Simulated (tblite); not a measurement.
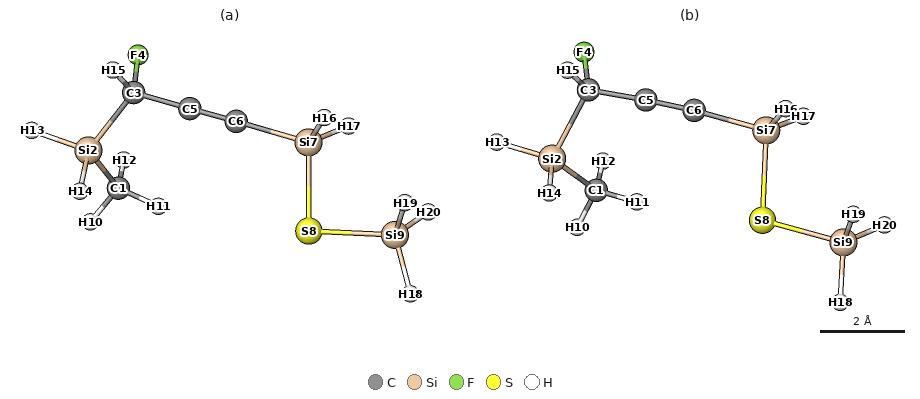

The structure of C4H11FSSi3 before (left) and after (right) a relaxation, at one scale.

The picture is a ball-and-stick view, seen at a tilt.

Theory: GFN2-xTB geometry optimisation, gas phase in tblite 0.8.0. 

### Describe what moved and what it gained.

Over 117 geometry steps the energy falls by 6.48 kcal/mol. H18 moves most after the best rigid fit: 0.78 Å. Largest moves by element: H 0.78 Å, C 0.48 Å, S 0.42 Å, Si 0.38 Å, F 0.35 Å. Among the contacts that change: Si2–C3 1.858 → 1.944 Å, C6–Si7 1.873 → 1.834 Å, Si2–H14 1.499 → 1.465 Å, C1–Si2 1.858 → 1.890 Å. Among the angles between lasting bonds that change: Si7–S8–Si9 94.0° → 103.4°, H13–Si2–H14 105.0° → 111.6°, C3–Si2–H13 111.4° → 105.4°. Cost: 1.6 s on 1 thread of Arm Neoverse V1, on a shared host.
